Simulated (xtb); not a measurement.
# C3H3BrF2 (SMILES F/C=C(/Br)CF): GFN2-xTB (ALPB methanol, surface grid vtight)

Aim: a structure relaxation of C3H3BrF2. 

Program for the calculation: xtb 6.7.1 later snapshot.

2 further runs of the same task are left out: 2 set aside as unsound or not needed.

### 1 The system as given

C3H3BrF2 has 9 atoms, charge 0, and is taken as a singlet. As SMILES, `F/C=C(/Br)CF`. Geometry: optimised at GFN2-xTB. This is one conformer, not always the lowest. The run starts from this shape.

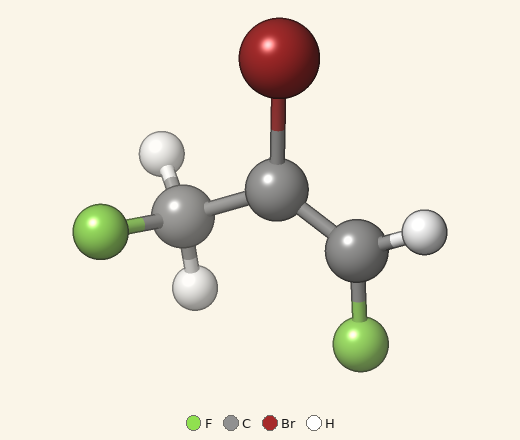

Viewed from a chosen angle; fluorine green, carbon grey, bromine red, hydrogen white.

### 2 A structure relaxation at GFN2-xTB (ALPB methanol, surface grid vtight)

File .CHRG:

```
0
```

File .UHF:

```
0
```

File xtb.inp:

```
$gbsa
   gbsagrid=vtight
$end
```

File mol.coord:

```
$coord
     -1.634726481369     -3.175193423641      1.754402836841  f
     -0.182226290198     -2.626643724185     -0.234099272319  c
      0.433540967512     -0.262558547756     -0.794478657315  c
      2.474445182107      0.311861502347     -3.674629141119  br
     -0.340925490144      2.015033863950      0.698272700310  c
      1.687771093687      3.005212558731      1.972099286398  f
      0.375885423449     -4.278604507810     -1.294405703585  h
     -1.055449835126      3.511545776563     -0.542899418344  h
     -1.758333467181      1.499327604539      2.115718471870  h
$end
```

Run with:

```sh
$ xtb mol.coord --opt --gfn 2 --alpb methanol --input xtb.inp | tee mol.out
```

Standard output:

```text
* xtb version 6.7.1
   ID    Z sym.   atoms
    1    9 f      1, 6
    2    6 c      2, 3, 5
    3   35 br     4
    4    1 h      7-9

           -------------------------------------------------
          |                Calculation Setup                |
           -------------------------------------------------

          program call               : xtb mol.coord --opt --gfn 2 --alpb methanol --input xtb.inp
          coordinate file            : mol.coord
          omp threads                :                     1

           -------------------------------------------------
          |                 G F N 2 - x T B                 |
           -------------------------------------------------

      * Hamiltonian:
        H0-scaling (s, p, d)           1.850000    2.230000    2.230000
        zeta-weighting                 0.500000
      * Dispersion:
        s8                             2.700000
        a1                             0.520000
        a2                             5.000000
        s9                             5.000000
      * Repulsion:
        kExp                           1.500000    1.000000
        rExp                           1.000000
      * Coulomb:
        alpha                          2.000000
        third order                    shell-resolved
        anisotropic                    true
        a3                             3.000000
        a5                             4.000000
        cn-shift                       1.200000
        cn-exp                         4.000000
        max-rad                        5.000000

      * Solvation model:               ALPB
        Solvent                        methanol
        Parameter file                 internal GFN2-xTB/ALPB
        Dielectric constant                3.2700E+01
        Reference state                gsolv [1 M gas/solution]
        Free energy shift                  3.9449E-03 Eh       2.4755E+00 kcal/mol
        Temperature                        2.9815E+02 K
        Density                            7.9200E-01 kg/L
        Solvent mass                       3.2040E+01 g/mol
        Interaction kernel             P16
        Born radius scaling (c1)           1.6600E+00
        Born radii integrator          GBOBC
        Born offset                        0.0000E+00 a0       0.0000E+00 AA
        H-bond correction              true
        Ion screening                  false
        Surface tension                    1.0000E-05 Eh       1.5569E+01 dyn/cm
        Grid points                              2030 per atom

          ...................................................
          :                      SETUP                      :
          :.................................................:
          :  # basis functions                  33          :
          :  # atomic orbitals                  32          :
          :  # shells                           16          :
          :  # electrons                        36          :
          :  max. iterations                   250          :
          :  Hamiltonian                  GFN2-xTB          :
          :  restarted?                      false          :
          :  GBSA solvation                   true          :
          :  PC potential                    false          :
          :  electronic temp.          300.0000000     K    :
          :  accuracy                    1.0000000          :
          :  -> integral cutoff          0.2500000E+02      :
          :  -> integral neglect         0.1000000E-07      :
          :  -> SCF convergence          0.1000000E-05 Eh   :
          :  -> wf. convergence          0.1000000E-03 e    :
          :  Broyden damping             0.4000000          :
          :  net charge                          0          :
          :  unpaired electrons                  0          :
          ...................................................

 iter      E             dE          RMSdq      gap      omega  full diag
   1    -21.5852528 -0.215853E+02  0.591E+00    4.89       0.0  T
   2    -21.6117473 -0.264945E-01  0.341E+00    4.26       1.0  T
   3    -21.6118808 -0.133484E-03  0.109E+00    4.26       1.0  T
[... 9 lines of this table left out ...]
  13    -21.6137352 -0.523908E-09  0.161E-04    4.19     206.5  T

   *** convergence criteria satisfied after 13 iterations ***

         #    Occupation            Energy/Eh            Energy/eV
      -------------------------------------------------------------
         1        2.0000           -0.8604614             -23.4143
       ...           ...                  ...                  ...
        12        2.0000           -0.5256218             -14.3029
        13        2.0000           -0.5073613             -13.8060
        14        2.0000           -0.4848207             -13.1926
[... 8 lines of this table left out ...]
        23                          0.0151561               0.4124
       ...                                ...                  ...
        32                          0.5651601              15.3788
      -------------------------------------------------------------
                  HL-Gap            0.1540658 Eh            4.1923 eV
             Fermi-level           -0.3483660 Eh           -9.4795 eV

[... 12 lines left out ...]
         :: total energy             -21.470022447717 Eh    ::
[... 38 lines left out ...]
          :   energy convergence         0.5000000E-05 Eh   :
          :   grad. convergence          0.1000000E-02 Eh/α :
[... 26 lines left out ...]
 * total energy  :   -21.4700224 Eh     change       -0.1504219E-10 Eh
[... 16 lines left out ...]
 * total energy  :   -21.4700888 Eh     change       -0.6631461E-04 Eh
[... 16 lines left out ...]
 * total energy  :   -21.4701178 Eh     change       -0.2908528E-04 Eh
[... 18 lines left out ...]
 * total energy  :   -21.4701177 Eh     change        0.1549714E-06 Eh
[... 17 lines left out ...]
 * total energy  :   -21.4701217 Eh     change       -0.4046114E-05 Eh
[... 4 lines left out ...]
   *** GEOMETRY OPTIMIZATION CONVERGED AFTER 5 ITERATIONS ***
[... 2 lines left out ...]
 total energy gain   :        -0.0000993 Eh       -0.0623 kcal/mol
[... 15 lines left out ...]
 final structure:
[... 31 lines left out ...]
          |                Final Singlepoint                |
[... 18 lines left out ...]
          :  -> SCF convergence          0.1000000E-05 Eh   :
          :  -> wf. convergence          0.1000000E-03 e    :
[... 10 lines left out ...]
   *** convergence criteria satisfied after 3 iterations ***
[... 16 lines left out ...]
 SCC (total)                   0 d,  0 h,  0 min,  0.003 sec
 SCC setup                      ...        0 min,  0.000 sec ( 15.457%)
 Dispersion                     ...        0 min,  0.000 sec (  0.699%)
 classical contributions        ...        0 min,  0.000 sec (  0.163%)
 integral evaluation            ...        0 min,  0.001 sec ( 19.002%)
 iterations                     ...        0 min,  0.001 sec ( 25.585%)
 molecular gradient             ...        0 min,  0.001 sec ( 36.490%)
 printout                       ...        0 min,  0.000 sec (  2.238%)

         :::::::::::::::::::::::::::::::::::::::::::::::::::::
         ::                     SUMMARY                     ::
         :::::::::::::::::::::::::::::::::::::::::::::::::::::
         :: total energy             -21.470121739564 Eh    ::
         :: w/o Gsasa/hb/shift       -21.466099095089 Eh    ::
         :: gradient norm              0.000387143178 Eh/a0 ::
         :: HOMO-LUMO gap              4.176965262839 eV    ::
         ::.................................................::
         :: SCC energy               -21.613043445119 Eh    ::
         :: -> isotropic ES            0.031283277308 Eh    ::
         :: -> anisotropic ES          0.000233865400 Eh    ::
         :: -> anisotropic XC         -0.005811429573 Eh    ::
         :: -> dispersion             -0.005466235635 Eh    ::
         :: -> Gsolv                  -0.009075442664 Eh    ::
         ::    -> Gelec               -0.005052798189 Eh    ::
         ::    -> Gsasa               -0.007185393148 Eh    ::
         ::    -> Ghb                 -0.000782171144 Eh    ::
         ::    -> Gshift               0.003944919816 Eh    ::
         :: repulsion energy           0.142921705555 Eh    ::
         :: add. restraining           0.000000000000 Eh    ::
         :: total charge               0.000000000000 e     ::
         :::::::::::::::::::::::::::::::::::::::::::::::::::::

           -------------------------------------------------
          |                Property Printout                |
           -------------------------------------------------

    * Orbital Energies and Occupations

         #    Occupation            Energy/Eh            Energy/eV
      -------------------------------------------------------------
         1        2.0000           -0.8601508             -23.4059
       ...           ...                  ...                  ...
         6        2.0000           -0.6108036             -16.6208
         7        2.0000           -0.5882353             -16.0067
         8        2.0000           -0.5797526             -15.7759
[... 20 lines of this table left out ...]
        29                          0.1806504               4.9157
       ...                                ...                  ...
        32                          0.5658050              15.3963
      -------------------------------------------------------------
                  HL-Gap            0.1535006 Eh            4.1770 eV
             Fermi-level           -0.3489128 Eh           -9.4944 eV

     #   Z          covCN         q      C6AA      α(0)
     1   9          0.787    -0.207    11.305     3.972
     2   6          2.820     0.118    25.398     8.258
     3   6          2.880     0.061    26.637     8.461
[... 5 lines of this table left out ...]
     9   1          0.924     0.095     1.831     2.116

 Mol. C6AA /au·bohr⁶  :       1509.650011
 Mol. C8AA /au·bohr⁸  :      52175.520628
 Mol. α(0) /au        :         59.401902

Wiberg/Mayer (AO) data.
largest (>0.10) Wiberg bond orders for each atom

 ---------------------------------------------------------------------------
     #   Z sym  total        # sym  WBO       # sym  WBO       # sym  WBO
 ---------------------------------------------------------------------------
     1   9      1.120 --     2      0.981
     2   6      3.873 --     3      1.823     1      0.981     7      0.950
     3   6      3.945 --     2      1.823     5      1.011     4      1.001
     4  35      1.140 --     3      1.001
     5   6      3.889 --     3      1.011     9      0.959     8      0.956
                             6      0.923
     6   9      0.993 --     5      0.923
     7   1      0.988 --     2      0.950
     8   1      0.990 --     5      0.956
     9   1      0.991 --     5      0.959
 ---------------------------------------------------------------------------

Topologies differ in total number of bonds
Writing topology from bond orders to xtbtopo.mol

molecular dipole:
                 x           y           z       tot (Debye)
 q only:       -0.677      -0.270      -0.430
   full:       -0.934      -0.407      -0.069       2.596
molecular quadrupole (traceless):
                xx          xy          yy          xz          yz          zz
 q only:       -0.475      -5.019       2.309       0.667       1.061      -1.834
  q+dip:       -1.075      -6.793       6.388       3.448       1.670      -5.313
   full:       -0.299      -6.465       4.859       3.251       1.603      -4.560

           -------------------------------------------------
          |                Geometry Summary                 |
           -------------------------------------------------

      molecular mass/u    :      156.9563640
   center of mass at/Å    :        0.6643287       0.0417128      -0.7624654
  moments of inertia/u·Å² :        0.1720818E+03   0.3440813E+03   0.4942945E+03
rotational constants/cm⁻¹ :        0.9796288E-01   0.4899316E-01   0.3410443E-01

 * 7 selected distances

     #   Z          #   Z                                           value/Å
     1   9          2   6                                         1.3398464
     2   6          3   6                                         1.3260972
     3   6          4  35                                         1.8998219 (max)
     5   6          6   9                                         1.3821473
     2   6          7   1                                         1.0790305 (min)
     5   6          8   1                                         1.0944077
     5   6          9   1                                         1.0939411

 * 4 distinct bonds (by element types)

   Z      Z             #   av. dist./Å        max./Å        min./Å
   1 H    6 C           3     1.0891265     1.0944077     1.0790305
   6 C    6 C           1     1.3260972     1.3260972     1.3260972
   6 C    9 F           2     1.3609969     1.3821473     1.3398464
   6 C   35 Br          1     1.8998219     1.8998219     1.8998219

optimized geometry written to: xtbopt.coord

           -------------------------------------------------
          | TOTAL ENERGY              -21.470121739564 Eh   |
          | GRADIENT NORM               0.000387143178 Eh/α |
          | HOMO-LUMO GAP               4.176965262839 eV   |
           -------------------------------------------------

------------------------------------------------------------------------
------------------------------------------------------------------------
 total:
 * wall-time:     0 d,  0 h,  0 min,  0.032 sec
 *  cpu-time:     0 d,  0 h,  0 min,  0.032 sec
 * ratio c/w:     1.000 speedup
 SCF:
 * wall-time:     0 d,  0 h,  0 min,  0.005 sec
 *  cpu-time:     0 d,  0 h,  0 min,  0.005 sec
 * ratio c/w:     1.000 speedup
 ANC optimizer:
 * wall-time:     0 d,  0 h,  0 min,  0.021 sec
 *  cpu-time:     0 d,  0 h,  0 min,  0.021 sec
 * ratio c/w:     1.000 speedup
```

Standard error:

```text
normal termination of xtb
```

Wall time 0.046 s (1 thread of Arm Neoverse V2, shared host).

The path in brief:

```tsv
step	energy from the first frame kept (eV)
0	0.0000
1	-0.0018
2	-0.0026
3	-0.0026
4	-0.0027
```

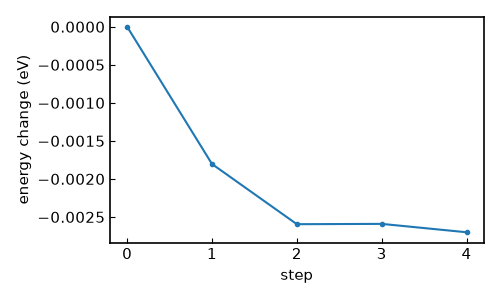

Energy along the run.

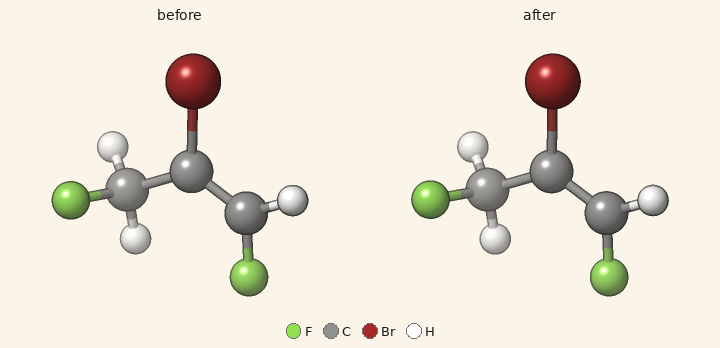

Before and after, at one scale.

After the run. Bond lengths: F1–C2 1.340 Å, C2–C3 1.326 Å, C3–Br4 1.900 Å, C3–C5 1.497 Å, C5–F6 1.382 Å, C2–H7 1.079 Å, C5–H8 1.094 Å, C5–H9 1.094 Å. Some angles: F1–C2–C3 121.1°, C2–C3–Br4 117.9°, C2–C3–C5 125.3°, Br4–C3–C5 116.7°, C3–C5–F6 110.4°, F1–C2–H7 112.9°, C3–C2–H7 125.9°, C3–C5–H8 111.4°, C3–C5–H9 110.6°, F6–C5–H8 106.4°.

### 3 Results

At GFN2-xTB (ALPB methanol, surface grid vtight):

| quantity | value |
| --- | --- |
| total energy at the end | -21.47012 Eh |
| dipole moment | 2.60 D |
| HOMO energy | -11.58 eV |
| LUMO energy | -7.41 eV |
| HOMO–LUMO gap | 4.18 eV |
| dispersion energy | -14.35 kJ/mol |
| solvent term in the energy | -23.8 kJ/mol |
| mean polarisability (D4 model) | 59.4 bohr³ |

At the final geometry: Bond lengths: F1–C2 1.340 Å, C2–C3 1.326 Å, C3–Br4 1.900 Å, C3–C5 1.497 Å, C5–F6 1.382 Å, C2–H7 1.079 Å, C5–H8 1.094 Å, C5–H9 1.094 Å. Some angles: F1–C2–C3 121.1°, C2–C3–Br4 117.9°, C2–C3–C5 125.3°, Br4–C3–C5 116.7°, C3–C5–F6 110.4°, F1–C2–H7 112.9°, C3–C2–H7 125.9°, C3–C5–H8 111.4°, C3–C5–H9 110.6°, F6–C5–H8 106.4°. The optimisation took 5 steps and changed the energy by -0.003 eV. Mulliken charges run from -0.26 on F6 to +0.12 on C2.
